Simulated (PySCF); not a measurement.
# Geometry relaxation of C3H6 (part 1 of 2)

The run: geometry relaxation of C3H6, SMILES C=CC. Method and program: PBE/4-31G, RKS (PySCF 2.14.0).

The atoms were displaced at random from an optimised geometry.

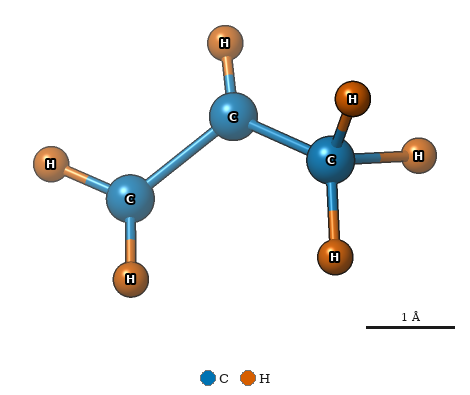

**Figure 1.** The input geometry (ball-and-stick view, seen at a tilt).

The input (input.py)
```python
# C=CC
from pyscf import gto, dft
from pyscf.geomopt.geometric_solver import kernel as optimise

molecule = gto.M(
    atom=[
    ('C', (-1.198093, 0.488459, -0.634780)),
    ('C', (0.296558, 0.295999, -0.462864)),
    ('C', (0.719882, -0.397809, 0.752003)),
    ('H', (-1.847705, 0.170623, 0.125159)),
    ('H', (-1.530992, 1.179247, -1.352181)),
    ('H', (0.832045, 0.665088, -1.139320)),
    ('H', (1.376707, -1.431195, 0.274664)),
    ('H', (1.453385, 0.146363, 1.222754)),
    ('H', (-0.052892, -0.963347, 1.370183)),
],
    max_memory=1860,
    verbose=3,
    basis='4-31g',
)

mf = dft.RKS(molecule)
mf.xc = 'pbe'
mf = mf.density_fit(auxbasis='def2-universal-jfit')
converged, mol_eq = optimise(mf, maxsteps=100)
print('converged:', converged)
print(mol_eq.tostring())

mf.reset(mol_eq)
molecule = mol_eq
mf.kernel()
e_final = mf.e_tot
print('E = %.10f Eh' % e_final)
```

Run as:
```bash
OMP_NUM_THREADS=1 python input.py
```

The program's output
```
#|     Arguments passed to driver run_optimizer():      |#
customengine              <pyscf.geomopt.geometric_solver.PySCFEngine object>
maxiter                   100
----------------------------------------------------------
Custom engine selected.
Bonds will be generated from interatomic distances less than 1.20 times sum of covalent radii
Creating artificial bond to isolated atom: 7-3
27 internal coordinates being used (instead of 27 Cartesians)
Internal coordinate system (atoms numbered from 1):
Distance 1-2
Distance 1-4
Distance 1-5
Distance 2-3
Distance 2-6
Distance 3-8
Distance 3-9
Distance 3-7
Angle 2-1-5
Angle 4-1-5
Angle 1-2-6
Angle 3-2-6
Angle 2-3-8
Angle 2-3-9
Angle 2-3-7
Angle 8-3-9
Angle 7-3-8
Angle 7-3-9
Out-of-Plane 1-2-4-5
Out-of-Plane 2-1-3-6
Dihedral 4-1-2-3
Dihedral 4-1-2-6
Dihedral 5-1-2-3
Dihedral 5-1-2-6
Dihedral 1-2-3-8
Dihedral 1-2-3-9
Dihedral 1-2-3-7
Dihedral 6-2-3-8
Dihedral 6-2-3-9
Dihedral 6-2-3-7
Translation-X 1-9
Translation-Y 1-9
Translation-Z 1-9
Rotation-A 1-9
Rotation-B 1-9
Rotation-C 1-9
<class 'geometric.internal.Distance'> : 8
<class 'geometric.internal.Angle'> : 10
<class 'geometric.internal.OutOfPlane'> : 2
<class 'geometric.internal.Dihedral'> : 10
<class 'geometric.internal.TranslationX'> : 1
<class 'geometric.internal.TranslationY'> : 1
<class 'geometric.internal.TranslationZ'> : 1
<class 'geometric.internal.RotationA'> : 1
<class 'geometric.internal.RotationB'> : 1
<class 'geometric.internal.RotationC'> : 1
> ===== Optimization Info: ====
> Job type: Energy minimization
> Maximum number of optimization cycles: 100
> Initial / maximum trust radius (Angstrom): 0.100 / 0.300
> Convergence Criteria:
> Will converge when all 5 criteria are reached:
>  |Delta-E| < 1.00e-06
>  RMS-Grad  < 3.00e-04
>  Max-Grad  < 4.50e-04
>  RMS-Disp  < 1.20e-03
>  Max-Disp  < 1.80e-03
> === End Optimization Info ===

Geometry optimization cycle 1
Cartesian coordinates (Angstrom)
 Atom        New coordinates             dX        dY        dZ
   C  -1.198093   0.488459  -0.634780    0.000000  0.000000  0.000000
   C   0.296558   0.295999  -0.462864    0.000000  0.000000  0.000000
   C   0.719882  -0.397809   0.752003    0.000000  0.000000  0.000000
   H  -1.847705   0.170623   0.125159    0.000000  0.000000  0.000000
   H  -1.530992   1.179247  -1.352181    0.000000  0.000000  0.000000
   H   0.832045   0.665088  -1.139320    0.000000  0.000000  0.000000
   H   1.376707  -1.431195   0.274664    0.000000  0.000000  0.000000
   H   1.453385   0.146363   1.222754    0.000000  0.000000  0.000000
   H  -0.052892  -0.963347   1.370183    0.000000  0.000000  0.000000

WARN: Mole.unit (angstrom) is changed to Bohr

converged SCF energy = -117.503632933414
--------------- DFRKS_Scanner gradients ---------------
         x                y                z
0 C    -0.1436505355     0.0082900955    -0.0108820843
1 C     0.2486921806     0.0411297273    -0.1019548975
2 C    -0.0096061779     0.1094984210     0.0555058298
3 H     0.0197489818     0.0124433253    -0.0216377183
4 H     0.0131497498    -0.0135367208     0.0273926413
5 H    -0.1024598445    -0.0612299663     0.1100069385
6 H     0.0232178900    -0.0452231875    -0.0276887873
7 H    -0.0364762247    -0.0243903515    -0.0405530135
8 H    -0.0126190281    -0.0269773022     0.0098050653
----------------------------------------------
cycle 1: E = -117.503632933  dE = -117.504  norm(grad) = 0.382482
Step    0 : Gradient = 1.275e-01/2.719e-01 (rms/max) Energy = -117.5036329334
Hessian Eigenvalues: 2.30000e-02 2.30000e-02 2.46469e-02 ... 3.99967e-01 4.31627e-01 6.03940e-01

Geometry optimization cycle 2
Cartesian coordinates (Angstrom)
 Atom        New coordinates             dX        dY        dZ
   C  -1.193405   0.508229  -0.653650    0.004688  0.019770 -0.018870
   C   0.151427   0.259272  -0.394519   -0.145131 -0.036727  0.068345
   C   0.755205  -0.451377   0.755356    0.035323 -0.053568  0.003353
   H  -1.931674   0.198665   0.069410   -0.083969  0.028042 -0.055749
   H  -1.460082   1.216111  -1.424774    0.070910  0.036864 -0.072593
   H   0.764294   0.675180  -1.138937   -0.067751  0.010092  0.000383
   H   1.375466  -1.371659   0.301744   -0.001241  0.059536  0.027080
   H   1.533693   0.124749   1.230441    0.080308 -0.021614  0.007687
   H   0.054038  -1.005832   1.410681    0.106930 -0.042485  0.040498
converged SCF energy = -117.566822817227
--------------- DFRKS_Scanner gradients ---------------
         x                y                z
0 C    -0.0545816109     0.0064316662    -0.0271445992
1 C     0.0749396447    -0.0094359358    -0.0005547395
2 C    -0.0175686074     0.0628810162     0.0347156969
3 H     0.0116227516     0.0033787832    -0.0026886619
4 H     0.0056925747     0.0019167274     0.0098347450
5 H    -0.0316747888    -0.0108750115     0.0181427641
6 H     0.0156090010    -0.0282237841    -0.0127302047
7 H    -0.0035687960    -0.0097518330    -0.0158015920
8 H    -0.0004719641    -0.0163253002    -0.0037769129
----------------------------------------------
cycle 2: E = -117.566822817  dE = -0.0631899  norm(grad) = 0.136046
Step    1 : Displace = 9.742e-02/1.646e-01 (rms/max) Trust = 1.000e-01 (=) Grad = 4.535e-02/7.553e-02 (rms/max) E (change) = -117.5668228172 (-6.319e-02) Quality = 0.946
Hessian Eigenvalues: 2.29949e-02 2.30008e-02 2.46579e-02 ... 4.01130e-01 4.34977e-01 5.96509e-01

Geometry optimization cycle 3
Cartesian coordinates (Angstrom)
 Atom        New coordinates             dX        dY        dZ
   C  -1.092515   0.466970  -0.554054    0.100890 -0.041259  0.099596
   C   0.203451   0.301701  -0.479702    0.052023  0.042429 -0.085183
   C   0.717207  -0.467848   0.687156   -0.037998 -0.016471 -0.068200
   H  -1.831561   0.108953   0.172876    0.100113 -0.089713  0.103466
   H  -1.477597   1.129257  -1.334266   -0.017515 -0.086854  0.090508
   H   0.879719   0.727325  -1.235136    0.115426  0.052145 -0.096199
   H   1.263403  -1.316398   0.331874   -0.112063  0.055262  0.030129
   H   1.465422   0.103010   1.263362   -0.068271 -0.021738  0.032921
   H  -0.078488  -0.899393   1.303795   -0.132526  0.106439 -0.106886
converged SCF energy = -117.574285355941
--------------- DFRKS_Scanner gradients ---------------
         x                y                z
0 C     0.0423373770    -0.0279593274     0.0206501820
1 C    -0.0172957629     0.0089289702    -0.0181252529
2 C    -0.0192852722    -0.0009018823     0.0025300340
3 H    -0.0053742046     0.0017054369     0.0006231357
4 H     0.0079917834     0.0039197184     0.0034482970
5 H    -0.0004565009     0.0023783888    -0.0052095490
6 H    -0.0161417918     0.0221845941     0.0080240793
7 H     0.0052584615    -0.0018986949    -0.0065422832
8 H     0.0029685135    -0.0083598983    -0.0053883328
----------------------------------------------
cycle 3: E = -117.574285356  dE = -0.00746254  norm(grad) = 0.072404
Step    2 : Displace = 1.387e-01/2.000e-01 (rms/max) Trust = 1.414e-01 (+) Grad = 2.413e-02/5.478e-02 (rms/max) E (change) = -117.5742853559 (-7.463e-03) Quality = 0.337
Hessian Eigenvalues: 2.28904e-02 2.30019e-02 2.46285e-02 ... 4.28067e-01 5.30310e-01 5.76856e-01

Geometry optimization cycle 4
Cartesian coordinates (Angstrom)
 Atom        New coordinates             dX        dY        dZ
   C  -1.165719   0.563408  -0.578581   -0.073205  0.096438 -0.024528
   C   0.133094   0.290458  -0.386426   -0.070357 -0.011243  0.093276
   C   0.796304  -0.538459   0.679086    0.079097 -0.070611 -0.008070
   H  -1.952727   0.199638   0.093649   -0.121166  0.090685 -0.079227
   H  -1.516504   1.115385  -1.459153   -0.038907 -0.013872 -0.124887
   H   0.854526   0.700368  -1.109531   -0.025193 -0.026957  0.125606
   H   1.380122  -1.384070   0.284677    0.116719 -0.067672 -0.047197
   H   1.492278   0.100066   1.256042    0.026857 -0.002944 -0.007319
   H   0.027572  -0.892845   1.375657    0.106060  0.006548  0.071862
converged SCF energy = -117.581513348471
--------------- DFRKS_Scanner gradients ---------------
         x                y                z
0 C     0.0031164041     0.0053879404    -0.0020331138
1 C    -0.0114900489    -0.0004445807     0.0129129678
2 C     0.0109316489    -0.0127079330    -0.0071034616
3 H    -0.0017341990     0.0007011162     0.0000754662
4 H    -0.0023650077    -0.0018442485    -0.0039774621
5 H     0.0018564063    -0.0006539654     0.0022317296
6 H     0.0017431450     0.0007657954     0.0024773857
7 H    -0.0015402630     0.0020601235    -0.0002579224
8 H    -0.0005145797     0.0067393830    -0.0043275551
----------------------------------------------
cycle 4: E = -117.581513348  dE = -0.00722799  norm(grad) = 0.0281304
Step    3 : Displace = 1.254e-01/1.706e-01 (rms/max) Trust = 1.414e-01 (=) Grad = 9.377e-03/1.821e-02 (rms/max) E (change) = -117.5815133485 (-7.228e-03) Quality = 0.578
Hessian Eigenvalues: 2.30001e-02 2.35126e-02 2.47049e-02 ... 4.27810e-01 5.53694e-01 5.99278e-01

Geometry optimization cycle 5
Cartesian coordinates (Angstrom)
 Atom        New coordinates             dX        dY        dZ
   C  -1.147398   0.545763  -0.592065    0.018322 -0.017644 -0.013483
   C   0.168963   0.305480  -0.431473    0.035869  0.015022 -0.045047
   C   0.760623  -0.502472   0.692781   -0.035682  0.035987  0.013696
   H  -1.866576   0.137732   0.125648    0.086151 -0.061906  0.031999
   H  -1.548842   1.134364  -1.422271   -0.032338  0.018979  0.036882
   H   0.879367   0.710404  -1.166564    0.024841  0.010036 -0.057033
   H   1.329821  -1.379601   0.288604   -0.050301  0.004468  0.003927
   H   1.484680   0.089959   1.282983   -0.007599 -0.010107  0.026940
   H  -0.011952  -0.887984   1.377847   -0.039524  0.004861  0.002190
converged SCF energy = -117.583199132447
--------------- DFRKS_Scanner gradients ---------------
         x                y                z
0 C    -0.0068398162     0.0028591426    -0.0026883478
1 C     0.0066984390    -0.0019118653     0.0015719935
2 C    -0.0057194950     0.0063869204     0.0053965536
3 H     0.0018591990    -0.0013196346     0.0009954154
4 H    -0.0010714041     0.0008296169    -0.0009895273
5 H     0.0000012112     0.0003168237    -0.0014124805
6 H     0.0042116361    -0.0063841755    -0.0037068348
7 H     0.0006226114     0.0000051566     0.0002468483
8 H     0.0002428876    -0.0007788330     0.0005897674
----------------------------------------------
cycle 5: E = -117.583199132  dE = -0.00168578  norm(grad) = 0.017338
Step    4 : Displace = 5.886e-02/1.109e-01 (rms/max) Trust = 1.414e-01 (=) Grad = 5.779e-03/1.013e-02 (rms/max) E (change) = -117.5831991324 (-1.686e-03) Quality = 0.749
Hessian Eigenvalues: 2.29984e-02 2.33890e-02 2.45968e-02 ... 4.27635e-01 5.06717e-01 5.74278e-01

Geometry optimization cycle 6
Cartesian coordinates (Angstrom)
 Atom        New coordinates             dX        dY        dZ
   C  -1.150469   0.535091  -0.586735   -0.003071 -0.010673  0.005329
   C   0.160972   0.295243  -0.426400   -0.007991 -0.010237  0.005073
   C   0.770654  -0.507080   0.689958    0.010031 -0.004608 -0.002823
   H  -1.907090   0.155703   0.107011   -0.040514  0.017972 -0.018637
   H  -1.522982   1.138389  -1.417190    0.025860  0.004024  0.005081
   H   0.867386   0.706334  -1.159760   -0.011980 -0.004069  0.006804
   H   1.331603  -1.363031   0.293985    0.001782  0.016570  0.005381
   H   1.492469   0.092382   1.274050    0.007789  0.002423 -0.008933
   H   0.005699  -0.899650   1.380276    0.017651 -0.011666  0.002429
converged SCF energy = -117.583398135534
--------------- DFRKS_Scanner gradients ---------------
         x                y                z
0 C    -0.0016269208    -0.0009668385    -0.0000156847
1 C     0.0024299258    -0.0001980630    -0.0010342597
2 C     0.0023453660    -0.0019314052    -0.0006610473
3 H    -0.0009983413     0.0006266097    -0.0006727131
4 H     0.0003433117     0.0001998884     0.0008348795
5 H    -0.0002196891    -0.0001014711    -0.0002799538
6 H    -0.0029407287     0.0042539143     0.0018404574
7 H     0.0006039841    -0.0006313342    -0.0002335566
8 H     0.0000684132    -0.0012475893     0.0002244792
----------------------------------------------
cycle 6: E = -117.583398136  dE = -0.000199003  norm(grad) = 0.00746039
Step    5 : Displace = 2.263e-02/4.807e-02 (rms/max) Trust = 1.414e-01 (=) Grad = 2.487e-03/5.489e-03 (rms/max) E (change) = -117.5833981355 (-1.990e-04) Quality = 0.513
Hessian Eigenvalues: 2.29983e-02 2.34321e-02 2.45995e-02 ... 4.27388e-01 4.96505e-01 5.72348e-01

Geometry optimization cycle 7
Cartesian coordinates (Angstrom)
 Atom        New coordinates             dX        dY        dZ
   C  -1.144653   0.536873  -0.583386    0.005815  0.001782  0.003349
   C   0.162033   0.298864  -0.429130    0.001061  0.003621 -0.002730
   C   0.767400  -0.509532   0.684031   -0.003254 -0.002451 -0.005927
   H  -1.888823   0.150410   0.120397    0.018267 -0.005294  0.013386
   H  -1.528566   1.131562  -1.415600   -0.005584 -0.006826  0.001590
   H   0.871651   0.712020  -1.159632    0.004265  0.005686  0.000128
   H   1.336630  -1.376955   0.294336    0.005026 -0.013924  0.000351
   H   1.479558   0.096716   1.273860   -0.012910  0.004334 -0.000190
   H  -0.007397  -0.886852   1.370105   -0.013096  0.012798 -0.010171
converged SCF energy = -117.583474413923
--------------- DFRKS_Scanner gradients ---------------
         x                y                z
0 C     0.0043848066    -0.0013882441     0.0007589241
1 C    -0.0047058988     0.0012578654     0.0002315865
2 C    -0.0008573141     0.0003607396     0.0000090250
3 H    -0.0001869181     0.0002793860     0.0000969456
4 H     0.0002165646    -0.0000938985    -0.0000388021
5 H     0.0003825971     0.0002390032    -0.0003236847
6 H     0.0010148494    -0.0014715192    -0.0004592524
7 H    -0.0002318956     0.0003509727    -0.0000334898
8 H    -0.0000109724     0.0004679705    -0.0002387163
----------------------------------------------
cycle 7: E = -117.583474414  dE = -7.62784e-05  norm(grad) = 0.00712212
Step    6 : Displace = 1.348e-02/2.315e-02 (rms/max) Trust = 1.414e-01 (=) Grad = 2.374e-03/4.877e-03 (rms/max) E (change) = -117.5834744139 (-7.628e-05) Quality = 0.566
Hessian Eigenvalues: 2.29947e-02 2.37298e-02 2.46215e-02 ... 4.29696e-01 5.39159e-01 5.72132e-01

Geometry optimization cycle 8
Cartesian coordinates (Angstrom)
 Atom        New coordinates             dX        dY        dZ
   C  -1.146890   0.540150  -0.586091   -0.002237  0.003277 -0.002705
   C   0.164438   0.299135  -0.429998    0.002405  0.000271 -0.000868
   C   0.767134  -0.508674   0.685348   -0.000266  0.000857  0.001317
   H  -1.883554   0.145477   0.120822    0.005269 -0.004932  0.000425
   H  -1.535850   1.133459  -1.417190   -0.007284  0.001897 -0.001590
   H   0.874756   0.710652  -1.159850    0.003104 -0.001368 -0.000218
   H   1.332342  -1.373876   0.294870   -0.004287  0.003079  0.000534
   H   1.482340   0.093701   1.275248    0.002782 -0.003015  0.001388
   H  -0.007294  -0.887094   1.371652    0.000103 -0.000243  0.001547
converged SCF energy = -117.583498446158
--------------- DFRKS_Scanner gradients ---------------
         x                y                z
0 C    -0.0014854079     0.0006877752    -0.0006635870
1 C     0.0010745365    -0.0004811497     0.0008648913
2 C     0.0002144466    -0.0006001502    -0.0001870586
3 H     0.0004726970    -0.0002278390     0.0002482009
4 H    -0.0002266305     0.0000825427    -0.0002126387
5 H     0.0001393789     0.0000322476    -0.0001379691
6 H    -0.0001757672     0.0003558296     0.0001828300
7 H    -0.0000273221     0.0000306259    -0.0000082589
8 H     0.0000199237     0.0001227433    -0.0000837886
----------------------------------------------
cycle 8: E = -117.583498446  dE = -2.40322e-05  norm(grad) = 0.00252788
Step    7 : Displace = 4.765e-03/7.542e-03 (rms/max) Trust = 1.414e-01 (=) Grad = 8.426e-04/1.766e-03 (rms/max) E (change) = -117.5834984462 (-2.403e-05) Quality = 0.613
Hessian Eigenvalues: 2.29847e-02 2.34635e-02 2.45120e-02 ... 4.31348e-01 5.57014e-01 5.98404e-01
```

The PySCF run behind this (9 atoms in its input) took 76 s of wall time on one thread of Intel Xeon at 2.5 GHz (Skylake/Cascade Lake). The host was shared, so the time is rough.
